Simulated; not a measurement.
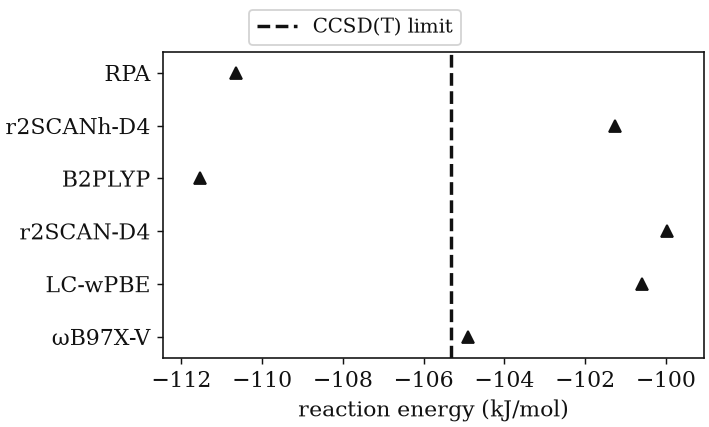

Electronic reaction energy of Si₂PH₆F (F[SiH2]P[SiH3]) + GeH₄O ([OH][GeH3]) → GeSiH₅OF (F[SiH2][O][GeH3]) + SiPH₅ ([SiH3]P) (SMILES in brackets) at several levels (functionals in def2-TZVPP unless a basis is named), isolated molecules at PBE0-D4 triple-zeta geometries, minima by their frequencies, no zero-point or thermal terms. The line is frozen-core CCSD(T) at the basis limit (MP2 extrapolated from triple and quadruple zeta, plus CCSD(T) less MP2 in a smaller set). RPA and B2PLYP hold a correlation term that converges slowly with the basis, so part of the distance to the limit is basis error. No dispersion term is added to B2PLYP and LC-wPBE.

Question: What range do the values span, the line included?

Answer: From −111.5 kJ/mol (B2PLYP) to −100.0 kJ/mol (r2SCAN-D4).

Question: Give the values.

Answer:
| level | kJ/mol | less CCSD(T) limit |
| --- | --- | --- |
| RPA | −110.6 | −5.3 |
| r2SCANh-D4 | −101.3 | 4.0 |
| B2PLYP | −111.5 | −6.2 |
| r2SCAN-D4 | −100.0 | 5.3 |
| LC-wPBE | −100.6 | 4.7 |
| ωB97X-V | −104.9 | 0.4 |
| CCSD(T) limit | −105.3 | 0.0 |

Note: no scalar relativity up to krypton; outer-core shells are correlated without core-valence functions, which makes the correlated values less sure; one conformer of each flexible molecule.
